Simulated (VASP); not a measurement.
# A VASP study of GdNi (PBEsol + U): structure first, properties next, part 4 of 14

Wanted: the relaxed cell of GdNi and its properties. The start is a cell from a database of measured crystal structures.

VASP 6.6.1, plane waves and PAW; the level of theory is named at each step.

Still holding for the runs below: The k-mesh is coarse for a metal. A U on the itinerant d states of such a compound is hard to justify; it moves the bands at the Fermi level and favours large moments.

So far, largest spin moment in the PAW sphere (μB): step 2 (magnetic order: ferromagnetic) 7.01; step 3 (magnetic order: antiferromagnetic within the cell) 6.95.

### Step 4. Magnetic order: antiferromagnetic, q = (0, 0, 1/2)

Level of this step: PBEsol, DFT+U (Gd f 7 eV, Ni d 3 eV), spin-polarised from an antiferromagnetic start; plane waves and PAW (Gd, Ni) (VASP).

System of this step: GdNi. Symmetry: Cmcm, No. 63, orthorhombic system. The conventional cell has a = 3.778 Å, b = 10.365 Å, c = 4.221 Å, α = 90.00°, β = 90.00°, γ = 90.00°. Nearest to Gd lie 7 Ni at 2.90 to 2.99 Å. Ni has 2 Ni at 2.58 Å and 7 Gd at 2.90 to 2.99 Å nearest. Farther neighbours are not listed.

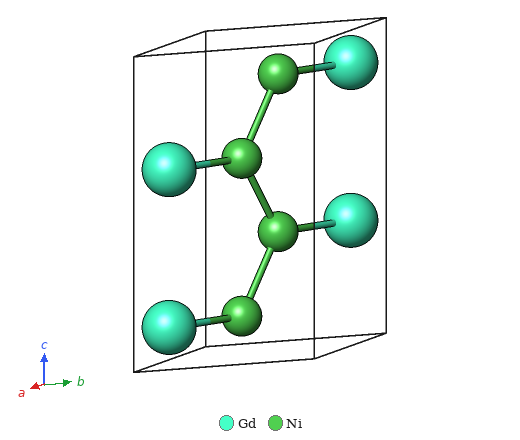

The cell of this step (gadolinium teal, nickel green).

Next, a pattern with opposite moments, which needs a doubled cell; q is given in the reciprocal vectors of the primitive cell.

INCAR

```
SYSTEM = GdNi
PREC = Accurate
ENCUT = 450
EDIFF = 1E-06
NELM = 150
ISMEAR = 1
SIGMA = 0.2
LREAL = .FALSE.
ALGO = Normal
GGA = PS
NBANDS = 73
ISPIN = 2
MAGMOM = 7 -7 7 -7 1 -1 1 -1
LDAU = .TRUE.
LDAUTYPE = 2
LDAUL = 3 2
LDAUU = 7 3
LDAUJ = 0 0
LDAUPRINT = 1
LASPH = .TRUE.
LMAXMIX = 6
AMIX = 0.2
BMIX = 1E-04
AMIX_MAG = 0.8
BMIX_MAG = 1E-04
LORBIT = 11
LWAVE = .FALSE.
LCHARG = .FALSE.
KPAR = 8
ISIF = 2
```

POSCAR

```
GdNi
1.0
    1.8890000000     -5.1825000000      0.0000000000
    1.8890000000      5.1825000000      0.0000000000
    0.0000000000      0.0000000000      8.4420000000
Gd Ni
4 4
Direct
    0.8600000000      0.1400000000      0.1250000000
    0.8600000000      0.1400000000      0.6250000000
    0.1400000000      0.8600000000      0.3750000000
    0.1400000000      0.8600000000      0.8750000000
    0.5720000000      0.4280000000      0.1250000000
    0.5720000000      0.4280000000      0.6250000000
    0.4280000000      0.5720000000      0.3750000000
    0.4280000000      0.5720000000      0.8750000000
```

KPOINTS

```
Automatic mesh
0
Gamma
6 6 3
0 0 0
```

The projector-augmented-wave data sets are Gd and Ni (PBE family, release 64).

On the command line:

```
mpirun -np 8 vasp_std
```

Log:

```text
[banner, memory and clock lines left out]
running    8 mpi-ranks, on    1 nodes
 distrk:  each k-point on    1 cores,    8 groups
 distr:  one band on    1 cores,    1 groups

 POSCAR found type information on POSCAR GdNi
 POSCAR found :  2 types and       8 ions
 [... a notice as in an earlier step ...]

 [... a notice as in an earlier step ...]

 LDA part: xc-table for (Slater+PW92), standard interpolation
 POSCAR, INCAR and KPOINTS ok, starting setup
 FFT: planning ... GRIDC
 FFT: planning ... GRID_SOFT
 FFT: planning ... GRID
 WAVECAR not read
 entering main loop
       N       E                     dE             d eps       ncg     rms          rms(c)
DAV:   1     0.133423489632E+04    0.13342E+04   -0.26943E+04 14706   0.674E+03
DAV:   2     0.466083359793E+03   -0.86815E+03   -0.76366E+03 16344   0.126E+03
DAV:   3     0.668327628629E+02   -0.39925E+03   -0.36623E+03 13125   0.409E+02
DAV:   4    -0.186760285417E+02   -0.85509E+02   -0.82582E+02 15680   0.190E+02
DAV:   5    -0.351193927596E+02   -0.16443E+02   -0.16057E+02 19782   0.105E+02    0.414E+02
DAV:   6    -0.603429693177E+02   -0.25224E+02   -0.30972E+01 17322   0.225E+02    0.326E+02
DAV:   7    -0.648423094564E+02   -0.44993E+01   -0.34610E+01 19709   0.868E+01    0.183E+02
DAV:   8    -0.821639602830E+02   -0.17322E+02   -0.11712E+02 18289   0.114E+02    0.510E+01
DAV:   9    -0.613207580742E+02    0.20843E+02   -0.35607E+01 17244   0.410E+02    0.171E+02
DAV:  10    -0.651125521157E+02   -0.37918E+01   -0.41404E+01 17758   0.525E+01    0.976E+01
DAV:  11    -0.661673461981E+02   -0.10548E+01   -0.10915E+01 18968   0.260E+01    0.177E+02
DAV:  12    -0.661988875005E+02   -0.31541E-01   -0.39314E+00 18280   0.157E+01    0.270E+02
DAV:  13    -0.663311019187E+02   -0.13221E+00   -0.12937E+00 18424   0.834E+00    0.289E+02
DAV:  14    -0.663009748820E+02    0.30127E-01   -0.52225E-01 16088   0.709E+00    0.256E+02
DAV:  15    -0.663317101042E+02   -0.30735E-01   -0.23851E-01 18224   0.391E+00    0.270E+02
DAV:  16    -0.663344989449E+02   -0.27888E-02   -0.78530E-02 17224   0.238E+00    0.268E+02
DAV:  17    -0.667994640981E+02   -0.46497E+00   -0.14902E+00 13339   0.132E+01    0.362E+02
DAV:  18    -0.669787420663E+02   -0.17928E+00   -0.52667E-01 19776   0.735E+00    0.398E+02
DAV:  19    -0.669705385709E+02    0.82035E-02   -0.10395E-01 19304   0.227E+00    0.381E+02
DAV:  20    -0.669758262784E+02   -0.52877E-02   -0.69421E-02 18872   0.222E+00    0.354E+02
DAV:  21    -0.670443426232E+02   -0.68516E-01   -0.35238E-02 18664   0.158E+00    0.342E+02
DAV:  22    -0.669708816329E+02    0.73461E-01   -0.14883E-02 16808   0.134E+00    0.331E+02
DAV:  23    -0.668538577416E+02    0.11702E+00   -0.29029E-02 15702   0.215E+00    0.298E+02
DAV:  24    -0.666835269019E+02    0.17033E+00   -0.74798E-02 15984   0.302E+00    0.246E+02
DAV:  25    -0.665497480356E+02    0.13378E+00   -0.10136E-01 17454   0.298E+00    0.191E+02
DAV:  26    -0.664536970736E+02    0.96051E-01   -0.73359E-02 17786   0.267E+00    0.136E+02
DAV:  27    -0.663622419832E+02    0.91455E-01   -0.99377E-02 17606   0.324E+00    0.794E+01
DAV:  28    -0.663168382848E+02    0.45404E-01   -0.86883E-02 18640   0.286E+00    0.414E+01
DAV:  29    -0.663019539460E+02    0.14884E-01   -0.49608E-02 18768   0.207E+00    0.170E+01
DAV:  30    -0.663006208700E+02    0.13331E-02   -0.19178E-02 18644   0.108E+00    0.855E+00
[...]
DAV:  38    -0.663011391297E+02    0.56667E-04   -0.45176E-05 17316   0.538E-02    0.270E+00
DAV:  39    -0.663010364076E+02    0.10272E-03   -0.24056E-05 12728   0.498E-02    0.256E+00
DAV:  40    -0.663009538232E+02    0.82584E-04   -0.18864E-05 14040   0.449E-02    0.238E+00
DAV:  41    -0.663008861764E+02    0.67647E-04   -0.10499E-05 12240   0.366E-02    0.229E+00
DAV:  42    -0.663007565227E+02    0.12965E-03   -0.37339E-05 14136   0.625E-02    0.206E+00
DAV:  43    -0.663006174279E+02    0.13909E-03   -0.71921E-05 14512   0.755E-02    0.162E+00
DAV:  44    -0.663004713686E+02    0.14606E-03   -0.13932E-04 17472   0.954E-02    0.938E-01
DAV:  45    -0.663004178232E+02    0.53545E-04   -0.68645E-05 16624   0.605E-02    0.627E-01
DAV:  46    -0.663003710573E+02    0.46766E-04   -0.69665E-05 15808   0.772E-02    0.134E-01
DAV:  47    -0.663003631217E+02    0.79355E-05   -0.36720E-05 16096   0.504E-02    0.196E-01
DAV:  48    -0.663003617806E+02    0.13411E-05   -0.92850E-06 13792   0.295E-02    0.125E-01
DAV:  49    -0.663003614736E+02    0.30705E-06   -0.13238E-06  7368   0.239E-02
   1 F= -.66300361E+02 E0= -.66299058E+02  d E =-.391183E-02  mag=     0.0000
```

Elapsed: 8 min, on 8 MPI ranks of Intel Xeon 6975P-C (Granite Rapids), shared host; peak memory 5.5 GiB.

From OUTCAR (step 4):

```text
  LATTYP: Found a base centered orthorhombic cell.
 ALAT       =     3.7780000000
 B/A-ratio  =     2.7435150873
 C/A-ratio  =     2.2345156167

 Found     34 irreducible k-points:

   k-points           NKPTS =     34   k-points in BZ     NKDIM =     34   number of bands    NBANDS=     73

   dimension x,y,z NGX =    40 NGY =   40 NGZ =   60
   dimension x,y,z NGXF=    80 NGYF=   80 NGZF=  120

   ENCUT  =  450.0 eV  33.07 Ry    5.75 a.u.   9.54  9.54 14.60*2*pi/ulx,y,z

   NELECT =     112.0000    total number of electrons

atom =   1  type =  1  l = 3

 onsite density matrix

spin component  1

  0.9905 -0.0000  0.0002 -0.0000 -0.0000  0.0000 -0.0000
 -0.0000  0.9906  0.0000  0.0000  0.0000  0.0000  0.0001
  0.0002  0.0000  0.9904 -0.0000  0.0000  0.0000 -0.0000
 -0.0000  0.0000 -0.0000  0.9908 -0.0000 -0.0002  0.0000
 -0.0000  0.0000  0.0000 -0.0000  0.9904  0.0000 -0.0000
  0.0000  0.0000  0.0000 -0.0002  0.0000  0.9907  0.0000
 -0.0000  0.0001 -0.0000  0.0000 -0.0000  0.0000  0.9906

spin component  2

  0.0024 -0.0000  0.0006  0.0000 -0.0000 -0.0001 -0.0000
 -0.0000  0.0028  0.0000  0.0000 -0.0001  0.0000 -0.0001
  0.0006  0.0000  0.0021  0.0000  0.0000 -0.0000 -0.0000
  0.0000  0.0000  0.0000  0.0024 -0.0000 -0.0004 -0.0000
 -0.0000 -0.0001  0.0000 -0.0000  0.0028 -0.0000  0.0005
 -0.0001  0.0000 -0.0000 -0.0004 -0.0000  0.0032  0.0000
 -0.0000 -0.0001 -0.0000 -0.0000  0.0005  0.0000  0.0026

 occupancies and eigenvectors

  o =  0.0016  v =  0.0000  0.0000  0.0000  0.0000  0.0000  0.0000  0.0000  0.6039  0.0000 -0.7970 -0.0028  0.0000  0.0113  0.0000      0.0000  0.0000  0.0000  0.0000  0.0000  0.0000  0.0000  0.0000  0.0000  0.0000  0.0000  0.0000  0.0000  0.0000
  o =  0.0022  v =  0.0000  0.0000  0.0000  0.0000  0.0000  0.0000  0.0000  0.0000  0.0391  0.0000 -0.0000 -0.6301 -0.0000  0.7755      0.0000  0.0000  0.0000  0.0000  0.0000  0.0000  0.0000  0.0000  0.0000  0.0000  0.0000  0.0000  0.0000  0.0000
  o =  0.0022  v =  0.0000  0.0000  0.0000  0.0000  0.0000  0.0000  0.0000  0.0122  0.0000  0.0070 -0.9209  0.0000 -0.3895 -0.0000      0.0000  0.0000  0.0000  0.0000  0.0000  0.0000  0.0000  0.0000  0.0000  0.0000  0.0000  0.0000  0.0000  0.0000
  o =  0.0028  v =  0.0000  0.0000  0.0000  0.0000  0.0000  0.0000  0.0000 -0.0000  0.9809 -0.0000  0.0000  0.1722 -0.0000  0.0905      0.0000  0.0000  0.0000  0.0000  0.0000  0.0000  0.0000  0.0000  0.0000  0.0000  0.0000  0.0000  0.0000  0.0000
  o =  0.0028  v =  0.0000  0.0000  0.0000  0.0000  0.0000  0.0000  0.0000 -0.7808 -0.0000 -0.5944  0.0622 -0.0000 -0.1822 -0.0000      0.0000  0.0000  0.0000  0.0000  0.0000  0.0000  0.0000  0.0000  0.0000  0.0000  0.0000  0.0000  0.0000  0.0000
  o =  0.0033  v =  0.0000  0.0000  0.0000  0.0000  0.0000  0.0000  0.0000  0.0000  0.1906  0.0000  0.0000 -0.7572 -0.0000 -0.6248      0.0000  0.0000  0.0000  0.0000  0.0000  0.0000  0.0000  0.0000  0.0000  0.0000  0.0000  0.0000  0.0000  0.0000
  o =  0.0034  v =  0.0000  0.0000  0.0000  0.0000  0.0000  0.0000  0.0000 -0.1598  0.0000 -0.1070 -0.3847 -0.0000  0.9028 -0.0000      0.0000  0.0000  0.0000  0.0000  0.0000  0.0000  0.0000  0.0000  0.0000  0.0000  0.0000  0.0000  0.0000  0.0000
  o =  0.9903  v =  0.6216  0.0000 -0.7820 -0.0232 -0.0000 -0.0395 -0.0000  0.0000  0.0000  0.0000  0.0000  0.0000  0.0000  0.0000      0.0000  0.0000  0.0000  0.0000  0.0000  0.0000  0.0000  0.0000  0.0000  0.0000  0.0000  0.0000  0.0000  0.0000
  o =  0.9904  v =  0.0000 -0.1387 -0.0000  0.0000  0.9622  0.0000  0.2345  0.0000  0.0000  0.0000  0.0000  0.0000  0.0000  0.0000      0.0000  0.0000  0.0000  0.0000  0.0000  0.0000  0.0000  0.0000  0.0000  0.0000  0.0000  0.0000  0.0000  0.0000
  o =  0.9905  v =  0.0000 -0.4602  0.0000  0.0000 -0.2722  0.0000  0.8451  0.0000  0.0000  0.0000  0.0000  0.0000  0.0000  0.0000      0.0000  0.0000  0.0000  0.0000  0.0000  0.0000  0.0000  0.0000  0.0000  0.0000  0.0000  0.0000  0.0000  0.0000
  o =  0.9906  v =  0.2965  0.0000  0.2890 -0.5122 -0.0000 -0.7525  0.0000  0.0000  0.0000  0.0000  0.0000  0.0000  0.0000  0.0000      0.0000  0.0000  0.0000  0.0000  0.0000  0.0000  0.0000  0.0000  0.0000  0.0000  0.0000  0.0000  0.0000  0.0000
  o =  0.9907  v = -0.7186  0.0000 -0.5478 -0.3375  0.0000 -0.2639  0.0000  0.0000  0.0000  0.0000  0.0000  0.0000  0.0000  0.0000      0.0000  0.0000  0.0000  0.0000  0.0000  0.0000  0.0000  0.0000  0.0000  0.0000  0.0000  0.0000  0.0000  0.0000
  o =  0.9907  v = -0.0000 -0.8769 -0.0000 -0.0000 -0.0093 -0.0000 -0.4805  0.0000  0.0000  0.0000  0.0000  0.0000  0.0000  0.0000      0.0000  0.0000  0.0000  0.0000  0.0000  0.0000  0.0000  0.0000  0.0000  0.0000  0.0000  0.0000  0.0000  0.0000
  o =  0.9909  v = -0.0965  0.0000 -0.0697  0.7895  0.0000 -0.6022  0.0000  0.0000  0.0000  0.0000  0.0000  0.0000  0.0000  0.0000      0.0000  0.0000  0.0000  0.0000  0.0000  0.0000  0.0000  0.0000  0.0000  0.0000  0.0000  0.0000  0.0000  0.0000

atom =   2  type =  1  l = 3

 onsite density matrix

spin component  1

  0.0024  0.0000  0.0006  0.0000  0.0000 -0.0001 -0.0000
  0.0000  0.0028 -0.0000  0.0000 -0.0001 -0.0000 -0.0001
  0.0006 -0.0000  0.0021  0.0000  0.0000 -0.0000  0.0000
  0.0000  0.0000  0.0000  0.0024  0.0000 -0.0004 -0.0000
  0.0000 -0.0001  0.0000  0.0000  0.0028 -0.0000  0.0005
 -0.0001 -0.0000 -0.0000 -0.0004 -0.0000  0.0032  0.0000
[...]
o =  0.8304  v =  0.0000  0.0000  0.0000  0.0000  0.0000  0.0000 -0.1974 -0.6518 -0.0000  0.7323      0.0000  0.0000  0.0000  0.0000  0.0000  0.0000  0.0000  0.0000  0.0000  0.0000
  o =  0.8352  v =  0.0000  0.2780 -0.7123  0.0000  0.6445  0.0000  0.0000  0.0000  0.0000  0.0000      0.0000  0.0000  0.0000  0.0000  0.0000  0.0000  0.0000  0.0000  0.0000  0.0000
  o =  0.8645  v =  0.0000  0.0000  0.0000  0.0000  0.0000 -0.9912  0.0000 -0.0000  0.1326  0.0000      0.0000  0.0000  0.0000  0.0000  0.0000  0.0000  0.0000  0.0000  0.0000  0.0000
  o =  0.8655  v =  0.0000  0.0000  0.0000  0.0000  0.0000  0.0000 -0.0308  0.7507  0.0000  0.6599      0.0000  0.0000  0.0000  0.0000  0.0000  0.0000  0.0000  0.0000  0.0000  0.0000
  o =  0.8753  v = -0.9404  0.0000  0.0000 -0.3401 -0.0000  0.0000  0.0000  0.0000  0.0000  0.0000      0.0000  0.0000  0.0000  0.0000  0.0000  0.0000  0.0000  0.0000  0.0000  0.0000
  o =  0.8771  v =  0.0000  0.0405  0.6790  0.0000  0.7330  0.0000  0.0000  0.0000  0.0000  0.0000      0.0000  0.0000  0.0000  0.0000  0.0000  0.0000  0.0000  0.0000  0.0000  0.0000
  o =  0.8814  v =  0.0000  0.0000  0.0000  0.0000  0.0000  0.1326  0.0000 -0.0000  0.9912  0.0000      0.0000  0.0000  0.0000  0.0000  0.0000  0.0000  0.0000  0.0000  0.0000  0.0000
  o =  0.8846  v = -0.3401 -0.0000 -0.0000  0.9404 -0.0000  0.0000  0.0000  0.0000  0.0000  0.0000      0.0000  0.0000  0.0000  0.0000  0.0000  0.0000  0.0000  0.0000  0.0000  0.0000

 E-fermi :   4.6564

 spin component 1
 k-point     1 :       0.0000    0.0000    0.0000
  band No.  band energies     occupation
    ...
     50       3.1185      1.00000
     51       3.3126      1.00000
     52       3.3651      1.00000
     53       3.3760      1.00000
     54       3.4270      1.00000
     55       5.1326     -0.00194
     56       5.1342     -0.00187
     57       5.5700     -0.00000
     58       5.6005     -0.00000
     59       5.8129     -0.00000
    ...

 k-point     2 :       0.1667    0.0000    0.0000
  band No.  band energies     occupation
    ...
     50       3.1280      1.00000
     51       3.3581      1.00000
     52       3.3909      1.00000
     53       3.3983      1.00000
     54       3.4478      1.00000
     55       4.7370      0.18766
     56       5.0427     -0.00990
     57       5.0794     -0.00542
     58       5.2954     -0.00003
     59       5.5362     -0.00000
    ...

 k-point     3 :       0.3333   -0.0000    0.0000
  band No.  band energies     occupation
    ...
     51       3.2743      1.00000
     52       3.4508      1.00000
     53       3.4531      1.00000
     54       3.5588      1.00000
     55       4.1938      1.00256
     56       4.8182      0.00771
     57       4.9133     -0.03494
     58       4.9472     -0.02964
     59       5.1481     -0.00139
     60       5.6109     -0.00000
    ...

 k-point     4 :       0.5000    0.0000    0.0000
  band No.  band energies     occupation
    ...
     52       3.4103      1.00000
     53       3.4984      1.00000
     54       3.5080      1.00000
     55       4.1660      1.00143
     56       4.5889      0.76830
     57       4.9750     -0.02338
     58       4.9790     -0.02245
     59       5.2443     -0.00013
     60       5.3152     -0.00002
     61       5.4108     -0.00000
    ...

  Total       -4.3720812     -5.0929122     -5.5975211      0.0000000     -0.0502353      0.0000000
  in kB      -42.3791445    -49.3662520    -54.2574909      0.0000000     -0.4869371      0.0000000
  external PRESSURE =     -48.6676291 kB  Pullay stress =       0.0000000 kB

  energy-cutoff  :      450.00
  volume of cell :      165.29
      direct lattice vectors                 reciprocal lattice vectors
     1.889000000 -5.182500000  0.000000000     0.264690312 -0.096478534  0.000000000
     1.889000000  5.182500000  0.000000000     0.264690312  0.096478534  0.000000000
     0.000000000  0.000000000  8.442000000     0.000000000  0.000000000  0.118455342

 POSITION                                       TOTAL-FORCE (eV/Angst)
 -----------------------------------------------------------------------------------
      1.88900     -3.73140      1.05525         0.000000     -0.317913      0.025291
      1.88900     -3.73140      5.27625         0.000000     -0.317913      0.025291
      1.88900      3.73140      3.16575         0.000000      0.317913     -0.025291
      1.88900      3.73140      7.38675         0.000000      0.317913     -0.025291
      1.88900     -0.74628      1.05525         0.000000      0.101044     -0.000250
      1.88900     -0.74628      5.27625         0.000000      0.101044     -0.000250
      1.88900      0.74628      3.16575         0.000000     -0.101044      0.000250
      1.88900      0.74628      7.38675         0.000000     -0.101044      0.000250
 -----------------------------------------------------------------------------------
    total drift:                                0.000000      0.000000      0.000000

  FREE ENERGIE OF THE ION-ELECTRON SYSTEM (eV)
  ---------------------------------------------------
  free  energy   TOTEN  =       -66.3003614736 eV

  energy  without entropy=      -66.2964496445  energy(sigma->0) =      -66.29905753

 total charge
# of ion       s       p       d       f       tot
--------------------------------------------------
    1        2.067   5.578   0.567   6.947  15.159
    2        2.067   5.578   0.567   6.947  15.159
    3        2.067   5.578   0.567   6.947  15.159
    4        2.067   5.578   0.567   6.947  15.159
    5        0.557   0.281   8.528   0.000   9.366
    6        0.557   0.281   8.528   0.000   9.366
    7        0.557   0.281   8.528   0.000   9.366
    8        0.557   0.281   8.528   0.000   9.366
--------------------------------------------------
tot         10.498  23.436  36.380  27.786  98.100

 magnetization (x)
# of ion       s       p       d       f       tot
--------------------------------------------------
    1        0.005  -0.066   0.109   6.911   6.958
    2       -0.005   0.066  -0.109  -6.911  -6.958
    3        0.005  -0.066   0.109   6.911   6.958
    4       -0.005   0.066  -0.109  -6.911  -6.958
    5       -0.006   0.014  -0.040   0.000  -0.032
    6        0.006  -0.014   0.040   0.000   0.032
    7       -0.006   0.014  -0.040   0.000  -0.032
    8        0.006  -0.014   0.040   0.000   0.032
--------------------------------------------------
tot          0.000   0.000   0.000   0.000   0.000

[... 2 parts as in an earlier step ...]

[... 6 further parts left out ...]
```

At this level the cell is under a tension of 4.9 GPa, so at these settings it is away from equilibrium.

Numbers from this step:

```yaml
scf_cycles: 49
electrons: 112
bands: 73
irreducible_k_points: 34
symmetry_operations: 4
free_energy_toten: -66.3004 eV
energy_at_zero_smearing: -66.2991 eV
fermi_energy: 4.656 eV
pressure: -4.867 GPa
```

Spin moment in the PAW sphere by atom:

```csv
atom,spin moment in the PAW sphere (μB)
Gd1,6.96
Gd2,-6.96
Gd3,6.96
Gd4,-6.96
Ni5,-0.03
Ni6,0.03
Ni7,-0.03
Ni8,0.03
```

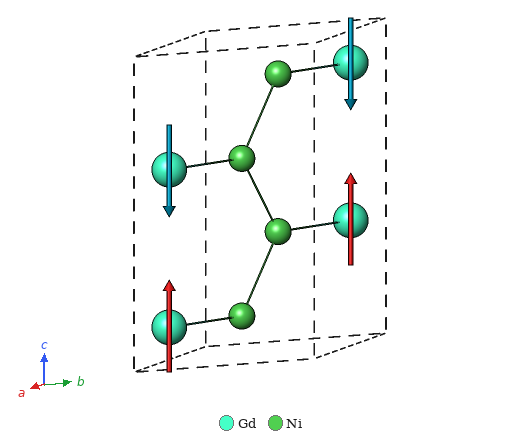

Spin moment in the PAW sphere as arrows, the longest 6.96 μB. Up and down stand for the sign. Arrows give size and sign along the axis of quantisation, drawn up and down the page. The two directions have two colours.

Force by atom:

```csv
atom,x (eV/Å),y (eV/Å),z (eV/Å),size
Gd1,0.000,-0.318,0.025,0.319
Gd2,0.000,-0.318,0.025,0.319
Gd3,0.000,0.318,-0.025,0.319
Gd4,0.000,0.318,-0.025,0.319
Ni5,0.000,0.101,0.000,0.101
Ni6,0.000,0.101,0.000,0.101
Ni7,0.000,-0.101,0.000,0.101
Ni8,0.000,-0.101,0.000,0.101
```

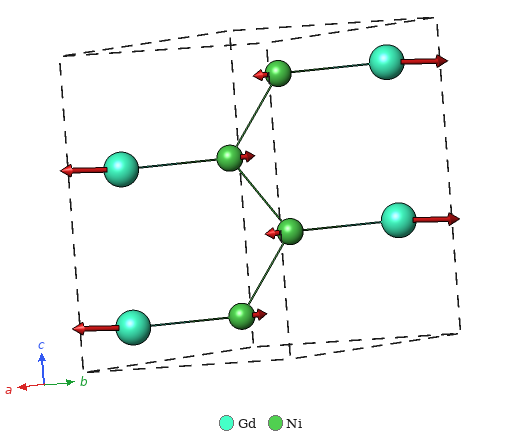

Force as arrows, the longest 0.319 eV/Å.

The energy lies +7.3 meV an atom from the first pattern. The run ends antiferromagnetic with a largest moment of 6.96 μB, and the mesh shows no gap.

(Part 4 of 14 ends here.)

[Lines on the potential files, build, host, timing and source positions are cut from VASP's logs without a mark.]

[Logs are printed without paths, hosts, clocks, repeated set-up lines and the standing remarks that a program may print on its own settings, such as how far it seeks lower states.]

[Hosts, paths, dates, database ids (printed as entryN), source tags and the programs' standing remarks are cut or masked in the printed files.]

[A measured line is paired with the nearest computed mode of its activity, which favours agreement.]

[In band tables of VASP the shares of atoms and orbitals are scaled to a sum of 1 inside the atoms' spheres.]
